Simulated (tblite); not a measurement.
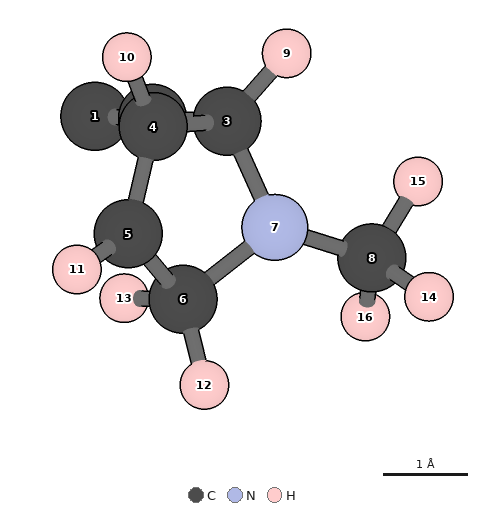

C₇H₈N (multiplicity 2), before the relaxation. Style: ball-and-stick. Shown at a tilt.

All numbers below come from tblite, GFN2-xTB geometry optimisation, gas phase.

```xyz
16

C    -0.7833    2.5592   -1.2665
C    -0.6082    1.7510   -0.4054
C    -0.3436    0.7686    0.6617
C    -1.5713   -0.1140    0.7547
C    -1.4321   -1.0847   -0.1575
C    -0.1266   -0.8220   -0.8825
N     0.5597   -0.1955    0.1878
C     1.9233   -0.0737    0.2720
H    -0.0595    1.2192    1.6086
H    -2.4091   -0.0194    1.4558
H    -2.1170   -1.9028   -0.3804
H     0.3318   -1.7586   -1.2591
H    -0.3652   -0.1186   -1.6929
H     2.3441   -1.0158    0.7319
H     2.1890    0.7329    1.0118
H     2.4603    0.0832   -0.6515
```

### Predict the outcome.

The largest moves after the best rigid fit, 1.04 Å, are those of H12 and H13. Largest moves by element: H 1.04 Å, C 0.77 Å, N 0.16 Å. Near-neighbour distances that change, for instance: N7–C8 1.372 → 1.434 Å, C8–H14 1.130 → 1.090 Å, C3–N7 1.404 → 1.434 Å, C6–N7 1.417 → 1.445 Å. Bond angles that change, for instance: C2–C3–H9 113.7° → 106.3°, C6–N7–C8 124.5° → 118.6°, C3–C4–H10 127.5° → 122.0°. Among other motions, torsion angles change about C6–N7 by about 35°, N7–C8 by about 35°, C3–N7 by about 35°. Over 97 geometry steps the energy falls by 73.2 kJ/mol.

The structure at the end:

```xyz
16

C    -0.3976    2.9134   -0.7081
C    -0.3952    1.9294   -0.0268
C    -0.4073    0.6615    0.7666
C    -1.7092   -0.0325    0.5283
C    -1.5229   -1.0897   -0.2498
C    -0.0695   -1.2492   -0.5655
N     0.5624   -0.2947    0.3171
C     1.8925    0.1451    0.0122
H    -0.2201    0.9482    1.8094
H    -2.6384    0.3577    0.8995
H    -2.2678   -1.7638   -0.6306
H     0.3037   -2.2592   -0.3573
H     0.1277   -1.0318   -1.6285
H     2.5325   -0.7262   -0.1267
H     2.2730    0.7376    0.8436
H     1.9285    0.7634   -0.8950
```

The end point in the same view:

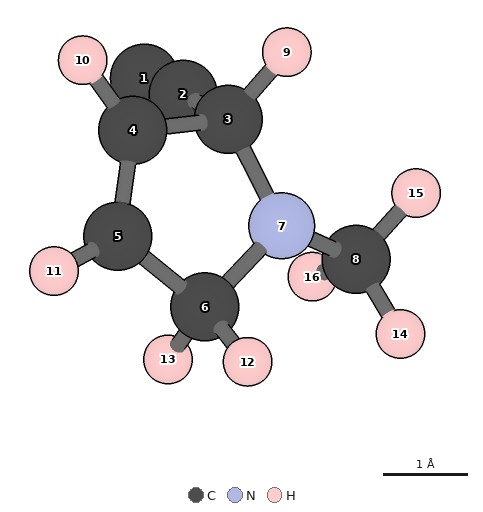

Time and hardware: the GFN2-xTB geometry optimisation behind this (16 atoms in its input) took 0.57 s of wall time on one thread of AMD EPYC 9B14, with a peak memory of 0.18 GiB. The host was shared, so the time is rough.
